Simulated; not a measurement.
# TcSn (hypothetical): pressure against volume, fitted and tested on a withheld row

System: TcSn (hypothetical), 1 Sn and 1 Tc in the cell, space group Pm-3m. From the study “TcSn (hypothetical, Pm-3m): phonons against volume”.

Method: DFT PBEsol, scalar-relativistic, plane waves, PAW. Settings shared by all rows: cutoff 500 eV, 16×16×16 k-mesh, Methfessel-Paxton occupations, smearing width 0.2 eV.

Each row is one run; the cell is scaled evenly and the fractional positions agree within 0.0002.

Results; the value marked ? is withheld (times on 4 threads of Arm Neoverse V2, shared host):

```tsv
volume (Å³/atom)	pressure (GPa)	time
16.21	6.23	1.5 s
16.461	2.97	1.6 s
16.962	?	1.6 s
17.213	-5.17	1.6 s
17.547	-8.15	1.6 s
```

Fit the rows given and predict the pressure at volume = 16.962 Å³/atom.

**Law.** The bulk modulus is B = −dP/d ln V, and it changes with volume, so the pressure is fitted as a parabola in u = ln(V/16.962). In symbols, P = c0 + c1 u + c2 u², with pressure in GPa.

**Fit.** Least squares on 4 rows gives c0 = -2.6982, c1 = -175.993 and c2 = 455.528.

```tsv
volume (Å³/atom)	u	computed	fit	computed − fit
16.21	-0.045347	6.23	6.219	0.011
16.461	-0.029982	2.97	2.988	-0.018
17.213	0.014689	-5.17	-5.185	0.015
17.547	0.033907	-8.15	-8.142	-0.008
```

At V = 16.962, where u = 0, the slope gives B = −dP/d ln V = 176 GPa. The fit crosses zero pressure at u = -0.0148, V = 16.71 Å³/atom.

**Prediction.** At volume = 16.962 Å³/atom, u = 0, so the law predicts -2.698 GPa. The computed value is -2.70 GPa, within one unit of its last digit of the prediction. The row lies between fitted rows, so this is an interpolation.

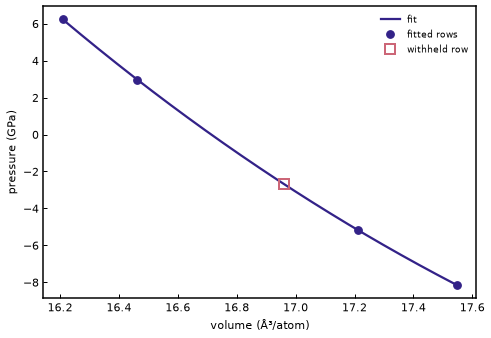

The rows, the fitted law and the withheld row.

[Logs are printed without paths, hosts, clocks, repeated set-up lines and the standing remarks that a program may print on its own settings, such as how far it seeks lower states.]

[Hosts, paths, dates, database ids (printed as entryN), source tags and the programs' standing remarks are cut or masked in the printed files.]

[A step with changed settings may run another functional than the one named; its input shows which.]
